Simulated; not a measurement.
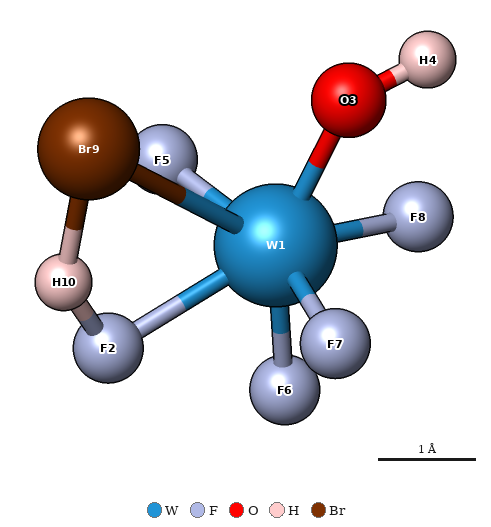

Fig. 1: The starting structure (ball-and-stick view, seen at a tilt; atoms are numbered from 1 in the order of the input). Sticks mark near contacts. Bond lengths as drawn: Br–H 1.64 Å, Br–W 3.02 Å, F–H 1.17 Å, F–W 1.82 to 2.07 Å, H–O 0.95 Å and O–W 1.83 Å.

# Run report: WH₂BrOF₅, molecular dynamics (part 1 of 4)

WH₂BrOF₅, computed with RHF/def2-SVP.

It belongs to a series of runs on one base structure; here: dynamics from the highest image of the converged band. Figures and captions count atoms from 1; the log counts them from 0 in places.

## Input file
```yaml
crystal:
  periodic: [false, false, false]
  atoms:
    - { symbol: W, position_ang: [0.223803, 0.012605, 0.067739] }
    - { symbol: F, position_ang: [-0.562457, 0.96335, 1.725165] }
    - { symbol: O, position_ang: [1.929952, -0.304894, -0.504515] }
    - { symbol: H, position_ang: [2.194204, -0.758178, -1.297855] }
    - { symbol: F, position_ang: [0.132349, 1.714455, -0.563131] }
    - { symbol: F, position_ang: [-1.583292, -0.286309, -0.026114] }
    - { symbol: F, position_ang: [0.340192, -1.363024, 1.256882] }
    - { symbol: F, position_ang: [-0.035084, -0.781735, -1.587223] }
    - { symbol: Br, position_ang: [2.053956, 1.365962, 2.047726] }
    - { symbol: H, position_ang: [0.420576, 1.347568, 2.221725] }
basis:
  gaussian: { orbitals: def2-SVP }
hamiltonian:
  xc: hf
md:
  timestep: 0.5
  n_steps: 200
  ensemble: nve
  temperature: 100.0
  initial_velocities: maxwell_boltzmann
  seed: 3840
```

Launched with:
```bash
dft run input.yaml --threads 4 --pin off --max-ram 5120MiB --backend cpu --events-out ev --progress --plain --runs-dir out
```

## Log
```
Engine: dft, aarch64-unknown-linux-gnu
Functional definition: HF
  exchange = exact_x
  correlation = 0
1631 factors; integrals over basis functions are off by at most 3.5e-4 eV
mean field evaluation 1: about -87373.5577 eV, gradient 8.0e1 eV
mean field evaluation 2: about -87373.8260 eV, gradient 8.0e1 eV
mean field evaluation 4: about -87385.5817 eV, gradient 5.7e0 eV
mean field evaluation 8: about -87385.6990 eV, gradient 8.7e-1 eV
mean field -87385.70161199 eV, -3211.3653020848 hartree, gradient 7.6e-5 eV, S^2 0.000000; 0 other end points of the search recorded, 0 dependent functions left out
the calculation of the forces begins
reference -87385.70161199 eV, -3211.3653020848 hartree; 52, 52 occupied and 106, 106 virtual orbitals, 1631 factors
md step     0: t =     0.00 fs  T =   100.0 K  F+E_penalty+E_count = -87385.70161199 eV  E_kin = 0.103408 eV  conserved = -87385.59820399 eV  (44 SCF iters)
these checks for a lower state are left out or cut short: starts, cluster_reference, orbital_swaps, neighbouring_geometries, increment
1631 factors; integrals over basis functions are off by at most 3.5e-4 eV
mean field evaluation 16: about -87385.2120 eV, gradient 1.2e-2 eV
mean field -87385.70036914 eV, -3211.3652564108 hartree, gradient 2.5e-5 eV, S^2 0.000000; 0 other end points of the search recorded, 0 dependent functions left out
the calculation of the forces begins
reference -87385.70036914 eV, -3211.3652564108 hartree; 52, 52 occupied and 106, 106 virtual orbitals, 1631 factors
md step     1: t =     0.50 fs  T =    98.8 K  F+E_penalty+E_count = -87385.70036914 eV  E_kin = 0.102199 eV  conserved = -87385.59816982 eV  (45 SCF iters)
[... from here on the SCF iterations and repeated set-up lines of each step are left out, up to the last step ...]
md step     2: t =     1.00 fs  T =    95.6 K  F+E_penalty+E_count = -87385.69695954 eV  E_kin = 0.098893 eV  conserved = -87385.59806696 eV  (45 SCF iters)
md step     3: t =     1.50 fs  T =    91.9 K  F+E_penalty+E_count = -87385.69297809 eV  E_kin = 0.095021 eV  conserved = -87385.59795726 eV  (45 SCF iters)
md step     4: t =     2.00 fs  T =    89.2 K  F+E_penalty+E_count = -87385.69011361 eV  E_kin = 0.092202 eV  conserved = -87385.59791116 eV  (45 SCF iters)
md step     5: t =     2.50 fs  T =    88.1 K  F+E_penalty+E_count = -87385.68907762 eV  E_kin = 0.091120 eV  conserved = -87385.59795764 eV  (45 SCF iters)
md step     6: t =     3.00 fs  T =    88.1 K  F+E_penalty+E_count = -87385.68917011 eV  E_kin = 0.091110 eV  conserved = -87385.59806022 eV  (45 SCF iters)
md step     7: t =     3.50 fs  T =    87.7 K  F+E_penalty+E_count = -87385.68882600 eV  E_kin = 0.090680 eV  conserved = -87385.59814624 eV  (45 SCF iters)
md step     8: t =     4.00 fs  T =    85.6 K  F+E_penalty+E_count = -87385.68671126 eV  E_kin = 0.088551 eV  conserved = -87385.59816068 eV  (45 SCF iters)
md step     9: t =     4.50 fs  T =    81.7 K  F+E_penalty+E_count = -87385.68257525 eV  E_kin = 0.084478 eV  conserved = -87385.59809763 eV  (45 SCF iters)
md step    10: t =     5.00 fs  T =    76.8 K  F+E_penalty+E_count = -87385.67736967 eV  E_kin = 0.079376 eV  conserved = -87385.59799337 eV  (46 SCF iters)
md step    11: t =     5.50 fs  T =    72.3 K  F+E_penalty+E_count = -87385.67270305 eV  E_kin = 0.074803 eV  conserved = -87385.59790013 eV  (46 SCF iters)
md step    12: t =     6.00 fs  T =    69.8 K  F+E_penalty+E_count = -87385.67003118 eV  E_kin = 0.072172 eV  conserved = -87385.59785958 eV  (45 SCF iters)
md step    13: t =     6.50 fs  T =    69.7 K  F+E_penalty+E_count = -87385.66999856 eV  E_kin = 0.072111 eV  conserved = -87385.59788768 eV  (45 SCF iters)
md step    14: t =     7.00 fs  T =    71.8 K  F+E_penalty+E_count = -87385.67218699 eV  E_kin = 0.074218 eV  conserved = -87385.59796947 eV  (45 SCF iters)
md step    15: t =     7.50 fs  T =    74.7 K  F+E_penalty+E_count = -87385.67535420 eV  E_kin = 0.077290 eV  conserved = -87385.59806463 eV  (45 SCF iters)
md step    16: t =     8.00 fs  T =    77.3 K  F+E_penalty+E_count = -87385.67807548 eV  E_kin = 0.079953 eV  conserved = -87385.59812233 eV  (45 SCF iters)
md step    17: t =     8.50 fs  T =    78.7 K  F+E_penalty+E_count = -87385.67953109 eV  E_kin = 0.081423 eV  conserved = -87385.59810796 eV  (45 SCF iters)
md step    18: t =     9.00 fs  T =    79.3 K  F+E_penalty+E_count = -87385.68002482 eV  E_kin = 0.081995 eV  conserved = -87385.59802947 eV  (45 SCF iters)
md step    19: t =     9.50 fs  T =    80.2 K  F+E_penalty+E_count = -87385.68084083 eV  E_kin = 0.082899 eV  conserved = -87385.59794215 eV  (72 SCF iters)
md step    20: t =    10.00 fs  T =    82.7 K  F+E_penalty+E_count = -87385.68339056 eV  E_kin = 0.085475 eV  conserved = -87385.59791584 eV  (45 SCF iters)
md step    21: t =    10.50 fs  T =    87.2 K  F+E_penalty+E_count = -87385.68815864 eV  E_kin = 0.090178 eV  conserved = -87385.59798051 eV  (45 SCF iters)
md step    22: t =    11.00 fs  T =    93.0 K  F+E_penalty+E_count = -87385.69424834 eV  E_kin = 0.096148 eV  conserved = -87385.59809997 eV  (45 SCF iters)
md step    23: t =    11.50 fs  T =    98.4 K  F+E_penalty+E_count = -87385.69992839 eV  E_kin = 0.101733 eV  conserved = -87385.59819558 eV  (45 SCF iters)
md step    24: t =    12.00 fs  T =   102.1 K  F+E_penalty+E_count = -87385.70380232 eV  E_kin = 0.105597 eV  conserved = -87385.59820554 eV  (45 SCF iters)
md step    25: t =    12.50 fs  T =   104.1 K  F+E_penalty+E_count = -87385.70574594 eV  E_kin = 0.107622 eV  conserved = -87385.59812367 eV  (45 SCF iters)
md step    26: t =    13.00 fs  T =   105.4 K  F+E_penalty+E_count = -87385.70701492 eV  E_kin = 0.109017 eV  conserved = -87385.59799841 eV  (45 SCF iters)
md step    27: t =    13.50 fs  T =   107.9 K  F+E_penalty+E_count = -87385.70952438 eV  E_kin = 0.111624 eV  conserved = -87385.59790031 eV  (46 SCF iters)
md step    28: t =    14.00 fs  T =   113.0 K  F+E_penalty+E_count = -87385.71477124 eV  E_kin = 0.116886 eV  conserved = -87385.59788555 eV  (46 SCF iters)
md step    29: t =    14.50 fs  T =   120.9 K  F+E_penalty+E_count = -87385.72297019 eV  E_kin = 0.125000 eV  conserved = -87385.59796986 eV  (45 SCF iters)
md step    30: t =    15.00 fs  T =   130.2 K  F+E_penalty+E_count = -87385.73280976 eV  E_kin = 0.134687 eV  conserved = -87385.59812300 eV  (45 SCF iters)
md step    31: t =    15.50 fs  T =   138.9 K  F+E_penalty+E_count = -87385.74193029 eV  E_kin = 0.143650 eV  conserved = -87385.59828017 eV  (45 SCF iters)
md step    32: t =    16.00 fs  T =   144.6 K  F+E_penalty+E_count = -87385.74793387 eV  E_kin = 0.149566 eV  conserved = -87385.59836824 eV  (45 SCF iters)
md step    33: t =    16.50 fs  T =   146.2 K  F+E_penalty+E_count = -87385.74950957 eV  E_kin = 0.151170 eV  conserved = -87385.59834006 eV  (45 SCF iters)
md step    34: t =    17.00 fs  T =   144.0 K  F+E_penalty+E_count = -87385.74714801 eV  E_kin = 0.148945 eV  conserved = -87385.59820260 eV  (45 SCF iters)
md step    35: t =    17.50 fs  T =   140.2 K  F+E_penalty+E_count = -87385.74301293 eV  E_kin = 0.144991 eV  conserved = -87385.59802170 eV  (46 SCF iters)
md step    36: t =    18.00 fs  T =   137.3 K  F+E_penalty+E_count = -87385.73991758 eV  E_kin = 0.142029 eV  conserved = -87385.59788898 eV  (45 SCF iters)
md step    37: t =    18.50 fs  T =   137.4 K  F+E_penalty+E_count = -87385.73992879 eV  E_kin = 0.142065 eV  conserved = -87385.59786394 eV  (45 SCF iters)
md step    38: t =    19.00 fs  T =   140.7 K  F+E_penalty+E_count = -87385.74345895 eV  E_kin = 0.145521 eV  conserved = -87385.59793806 eV  (45 SCF iters)
md step    39: t =    19.50 fs  T =   146.3 K  F+E_penalty+E_count = -87385.74937655 eV  E_kin = 0.151324 eV  conserved = -87385.59805303 eV  (45 SCF iters)
md step    40: t =    20.00 fs  T =   152.5 K  F+E_penalty+E_count = -87385.75588628 eV  E_kin = 0.157736 eV  conserved = -87385.59815038 eV  (45 SCF iters)
md step    41: t =    20.50 fs  T =   157.9 K  F+E_penalty+E_count = -87385.76144537 eV  E_kin = 0.163240 eV  conserved = -87385.59820550 eV  (46 SCF iters)
md step    42: t =    21.00 fs  T =   161.5 K  F+E_penalty+E_count = -87385.76518662 eV  E_kin = 0.166962 eV  conserved = -87385.59822481 eV  (46 SCF iters)
md step    43: t =    21.50 fs  T =   163.1 K  F+E_penalty+E_count = -87385.76686908 eV  E_kin = 0.168650 eV  conserved = -87385.59821875 eV  (46 SCF iters)
md step    44: t =    22.00 fs  T =   163.0 K  F+E_penalty+E_count = -87385.76672271 eV  E_kin = 0.168537 eV  conserved = -87385.59818555 eV  (46 SCF iters)
md step    45: t =    22.50 fs  T =   161.8 K  F+E_penalty+E_count = -87385.76543804 eV  E_kin = 0.167320 eV  conserved = -87385.59811837 eV  (47 SCF iters)
md step    46: t =    23.00 fs  T =   160.7 K  F+E_penalty+E_count = -87385.76419878 eV  E_kin = 0.166167 eV  conserved = -87385.59803147 eV  (47 SCF iters)
md step    47: t =    23.50 fs  T =   161.0 K  F+E_penalty+E_count = -87385.76441774 eV  E_kin = 0.166448 eV  conserved = -87385.59796939 eV  (47 SCF iters)
md step    48: t =    24.00 fs  T =   163.5 K  F+E_penalty+E_count = -87385.76706730 eV  E_kin = 0.169090 eV  conserved = -87385.59797751 eV  (47 SCF iters)
md step    49: t =    24.50 fs  T =   168.3 K  F+E_penalty+E_count = -87385.77203930 eV  E_kin = 0.173985 eV  conserved = -87385.59805474 eV  (47 SCF iters)
md step    50: t =    25.00 fs  T =   174.1 K  F+E_penalty+E_count = -87385.77818039 eV  E_kin = 0.180032 eV  conserved = -87385.59814820 eV  (47 SCF iters)
md step    51: t =    25.50 fs  T =   179.7 K  F+E_penalty+E_count = -87385.78405899 eV  E_kin = 0.185855 eV  conserved = -87385.59820416 eV  (73 SCF iters)
md step    52: t =    26.00 fs  T =   184.3 K  F+E_penalty+E_count = -87385.78874608 eV  E_kin = 0.190531 eV  conserved = -87385.59821531 eV  (47 SCF iters)
md step    53: t =    26.50 fs  T =   187.4 K  F+E_penalty+E_count = -87385.79195029 eV  E_kin = 0.193741 eV  conserved = -87385.59820927 eV  (46 SCF iters)
md step    54: t =    27.00 fs  T =   189.0 K  F+E_penalty+E_count = -87385.79366426 eV  E_kin = 0.195463 eV  conserved = -87385.59820101 eV  (46 SCF iters)
md step    55: t =    27.50 fs  T =   189.3 K  F+E_penalty+E_count = -87385.79396907 eV  E_kin = 0.195794 eV  conserved = -87385.59817550 eV  (46 SCF iters)
md step    56: t =    28.00 fs  T =   188.7 K  F+E_penalty+E_count = -87385.79325162 eV  E_kin = 0.195139 eV  conserved = -87385.59811263 eV  (47 SCF iters)
md step    57: t =    28.50 fs  T =   188.1 K  F+E_penalty+E_count = -87385.79248155 eV  E_kin = 0.194462 eV  conserved = -87385.59801936 eV  (46 SCF iters)
md step    58: t =    29.00 fs  T =   188.7 K  F+E_penalty+E_count = -87385.79308883 eV  E_kin = 0.195155 eV  conserved = -87385.59793427 eV  (46 SCF iters)
md step    59: t =    29.50 fs  T =   191.9 K  F+E_penalty+E_count = -87385.79636718 eV  E_kin = 0.198461 eV  conserved = -87385.59790662 eV  (47 SCF iters)
md step    60: t =    30.00 fs  T =   198.0 K  F+E_penalty+E_count = -87385.80271585 eV  E_kin = 0.204747 eV  conserved = -87385.59796835 eV  (47 SCF iters)
md step    61: t =    30.50 fs  T =   206.0 K  F+E_penalty+E_count = -87385.81115464 eV  E_kin = 0.213042 eV  conserved = -87385.59811298 eV  (47 SCF iters)
md step    62: t =    31.00 fs  T =   213.9 K  F+E_penalty+E_count = -87385.81944330 eV  E_kin = 0.221155 eV  conserved = -87385.59828865 eV  (47 SCF iters)
md step    63: t =    31.50 fs  T =   219.0 K  F+E_penalty+E_count = -87385.82490710 eV  E_kin = 0.226497 eV  conserved = -87385.59841053 eV  (47 SCF iters)
md step    64: t =    32.00 fs  T =   219.9 K  F+E_penalty+E_count = -87385.82574818 eV  E_kin = 0.227349 eV  conserved = -87385.59839899 eV  (46 SCF iters)
md step    65: t =    32.50 fs  T =   216.6 K  F+E_penalty+E_count = -87385.82223975 eV  E_kin = 0.224006 eV  conserved = -87385.59823351 eV  (47 SCF iters)
md step    66: t =    33.00 fs  T =   211.8 K  F+E_penalty+E_count = -87385.81698956 eV  E_kin = 0.219002 eV  conserved = -87385.59798798 eV  (47 SCF iters)
md step    67: t =    33.50 fs  T =   208.9 K  F+E_penalty+E_count = -87385.81378301 eV  E_kin = 0.215980 eV  conserved = -87385.59780254 eV  (47 SCF iters)
md step    68: t =    34.00 fs  T =   210.5 K  F+E_penalty+E_count = -87385.81545752 eV  E_kin = 0.217664 eV  conserved = -87385.59779355 eV  (46 SCF iters)
md step    69: t =    34.50 fs  T =   216.8 K  F+E_penalty+E_count = -87385.82215437 eV  E_kin = 0.224187 eV  conserved = -87385.59796787 eV  (45 SCF iters)
md step    70: t =    35.00 fs  T =   225.3 K  F+E_penalty+E_count = -87385.83120126 eV  E_kin = 0.232982 eV  conserved = -87385.59821957 eV  (46 SCF iters)
md step    71: t =    35.50 fs  T =   232.4 K  F+E_penalty+E_count = -87385.83869732 eV  E_kin = 0.240291 eV  conserved = -87385.59840588 eV  (45 SCF iters)
md step    72: t =    36.00 fs  T =   235.2 K  F+E_penalty+E_count = -87385.84168254 eV  E_kin = 0.243245 eV  conserved = -87385.59843741 eV  (45 SCF iters)
md step    73: t =    36.50 fs  T =   233.3 K  F+E_penalty+E_count = -87385.83955660 eV  E_kin = 0.241243 eV  conserved = -87385.59831315 eV  (46 SCF iters)
md step    74: t =    37.00 fs  T =   228.3 K  F+E_penalty+E_count = -87385.83415229 eV  E_kin = 0.236051 eV  conserved = -87385.59810133 eV  (46 SCF iters)
md step    75: t =    37.50 fs  T =   223.2 K  F+E_penalty+E_count = -87385.82871733 eV  E_kin = 0.230823 eV  conserved = -87385.59789390 eV  (45 SCF iters)
md step    76: t =    38.00 fs  T =   221.2 K  F+E_penalty+E_count = -87385.82647490 eV  E_kin = 0.228705 eV  conserved = -87385.59777018 eV  (45 SCF iters)
md step    77: t =    38.50 fs  T =   224.0 K  F+E_penalty+E_count = -87385.82936042 eV  E_kin = 0.231586 eV  conserved = -87385.59777458 eV  (46 SCF iters)
md step    78: t =    39.00 fs  T =   231.5 K  F+E_penalty+E_count = -87385.83729967 eV  E_kin = 0.239390 eV  conserved = -87385.59790987 eV  (46 SCF iters)
md step    79: t =    39.50 fs  T =   241.8 K  F+E_penalty+E_count = -87385.84817925 eV  E_kin = 0.250046 eV  conserved = -87385.59813315 eV  (46 SCF iters)
md step    80: t =    40.00 fs  T =   251.6 K  F+E_penalty+E_count = -87385.85855249 eV  E_kin = 0.260191 eV  conserved = -87385.59836155 eV  (45 SCF iters)
md step    81: t =    40.50 fs  T =   257.7 K  F+E_penalty+E_count = -87385.86497826 eV  E_kin = 0.266488 eV  conserved = -87385.59849066 eV  (44 SCF iters)
md step    82: t =    41.00 fs  T =   258.4 K  F+E_penalty+E_count = -87385.86564612 eV  E_kin = 0.267208 eV  conserved = -87385.59843802 eV  (44 SCF iters)
md step    83: t =    41.50 fs  T =   254.7 K  F+E_penalty+E_count = -87385.86158773 eV  E_kin = 0.263385 eV  conserved = -87385.59820312 eV  (71 SCF iters)
md step    84: t =    42.00 fs  T =   250.2 K  F+E_penalty+E_count = -87385.85659072 eV  E_kin = 0.258691 eV  conserved = -87385.59789978 eV  (44 SCF iters)
md step    85: t =    42.50 fs  T =   249.2 K  F+E_penalty+E_count = -87385.85537978 eV  E_kin = 0.257666 eV  conserved = -87385.59771341 eV  (45 SCF iters)
md step    86: t =    43.00 fs  T =   254.4 K  F+E_penalty+E_count = -87385.86080035 eV  E_kin = 0.263024 eV  conserved = -87385.59777656 eV  (46 SCF iters)
md step    87: t =    43.50 fs  T =   264.8 K  F+E_penalty+E_count = -87385.87187067 eV  E_kin = 0.273814 eV  conserved = -87385.59805702 eV  (45 SCF iters)
md step    88: t =    44.00 fs  T =   276.5 K  F+E_penalty+E_count = -87385.88429053 eV  E_kin = 0.285913 eV  conserved = -87385.59837718 eV  (45 SCF iters)
md step    89: t =    44.50 fs  T =   284.9 K  F+E_penalty+E_count = -87385.89311306 eV  E_kin = 0.294564 eV  conserved = -87385.59854934 eV  (45 SCF iters)
md step    90: t =    45.00 fs  T =   287.3 K  F+E_penalty+E_count = -87385.89559765 eV  E_kin = 0.297098 eV  conserved = -87385.59849979 eV  (45 SCF iters)
md step    91: t =    45.50 fs  T =   284.4 K  F+E_penalty+E_count = -87385.89240602 eV  E_kin = 0.294122 eV  conserved = -87385.59828415 eV  (46 SCF iters)
md step    92: t =    46.00 fs  T =   279.3 K  F+E_penalty+E_count = -87385.88682198 eV  E_kin = 0.288799 eV  conserved = -87385.59802322 eV  (45 SCF iters)
md step    93: t =    46.50 fs  T =   275.7 K  F+E_penalty+E_count = -87385.88289570 eV  E_kin = 0.285062 eV  conserved = -87385.59783356 eV  (45 SCF iters)
md step    94: t =    47.00 fs  T =   276.4 K  F+E_penalty+E_count = -87385.88360470 eV  E_kin = 0.285819 eV  conserved = -87385.59778527 eV  (45 SCF iters)
md step    95: t =    47.50 fs  T =   282.2 K  F+E_penalty+E_count = -87385.88971856 eV  E_kin = 0.291828 eV  conserved = -87385.59789017 eV  (45 SCF iters)
md step    96: t =    48.00 fs  T =   291.6 K  F+E_penalty+E_count = -87385.89959918 eV  E_kin = 0.301494 eV  conserved = -87385.59810537 eV  (46 SCF iters)
md step    97: t =    48.50 fs  T =   301.3 K  F+E_penalty+E_count = -87385.90989971 eV  E_kin = 0.311555 eV  conserved = -87385.59834422 eV  (45 SCF iters)
md step    98: t =    49.00 fs  T =   308.0 K  F+E_penalty+E_count = -87385.91696201 eV  E_kin = 0.318464 eV  conserved = -87385.59849806 eV  (45 SCF iters)
md step    99: t =    49.50 fs  T =   309.5 K  F+E_penalty+E_count = -87385.91852325 eV  E_kin = 0.320047 eV  conserved = -87385.59847644 eV  (45 SCF iters)
md step   100: t =    50.00 fs  T =   306.4 K  F+E_penalty+E_count = -87385.91508375 eV  E_kin = 0.316823 eV  conserved = -87385.59826026 eV  (46 SCF iters)
md step   101: t =    50.50 fs  T =   301.9 K  F+E_penalty+E_count = -87385.91009918 eV  E_kin = 0.312150 eV  conserved = -87385.59794913 eV  (46 SCF iters)
md step   102: t =    51.00 fs  T =   300.4 K  F+E_penalty+E_count = -87385.90836114 eV  E_kin = 0.310621 eV  conserved = -87385.59774061 eV  (45 SCF iters)
md step   103: t =    51.50 fs  T =   304.8 K  F+E_penalty+E_count = -87385.91299953 eV  E_kin = 0.315201 eV  conserved = -87385.59779888 eV  (46 SCF iters)
md step   104: t =    52.00 fs  T =   314.3 K  F+E_penalty+E_count = -87385.92309003 eV  E_kin = 0.324990 eV  conserved = -87385.59809976 eV  (46 SCF iters)
md step   105: t =    52.50 fs  T =   324.6 K  F+E_penalty+E_count = -87385.93406558 eV  E_kin = 0.335636 eV  conserved = -87385.59842955 eV  (45 SCF iters)
```

Cost: the run behind this (10 atoms in its input) took 15 min of wall time on 4 threads of Arm Neoverse N1, with a peak memory of 0.54 GiB. The host was shared, so the time is rough. The program was a development build.
